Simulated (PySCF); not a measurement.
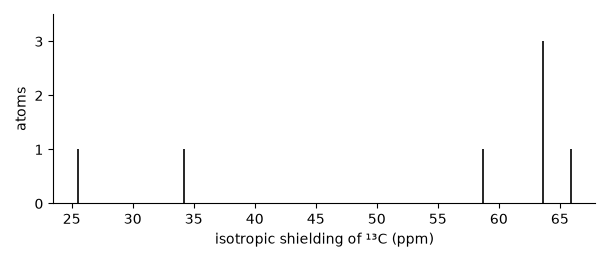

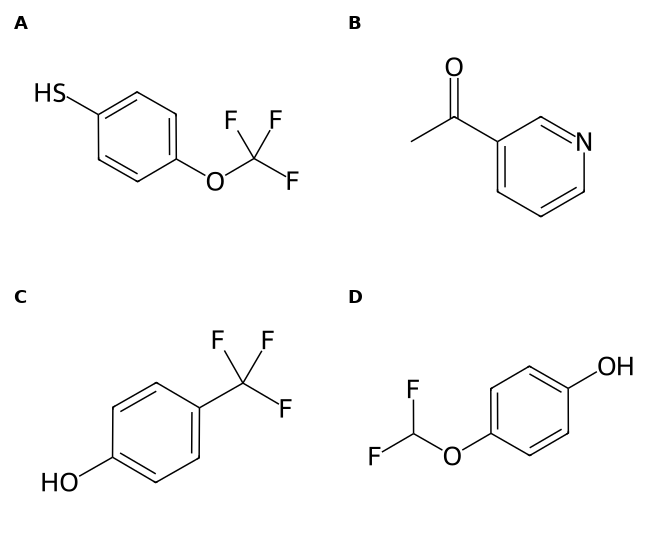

The sticks are computed shieldings of one of the molecules, for one fixed geometry (PBE0-D3(BJ)/def2-SVP) with near-equal lines merged to their mean. Low shielding means a high chemical shift. Method: GIAO PBE0/pcSseg-1 NMR shielding, non-relativistic, IEF-PCM acetonitrile (PySCF 2.14.0).

Which molecule gives this pattern?

Answer. D, `Oc1ccc(OC(F)F)cc1`. Its 7 C atoms give lines at 25.5, 34.2, 58.7, 63.6 (3 atoms), 65.9 ppm.

Run times: 4 timed runs behind this (PBE0/pcSseg-1 NMR shielding; inputs of 16 to 17 atoms) needed 45 s to 2 min of wall time each, on one thread (processor not recorded).
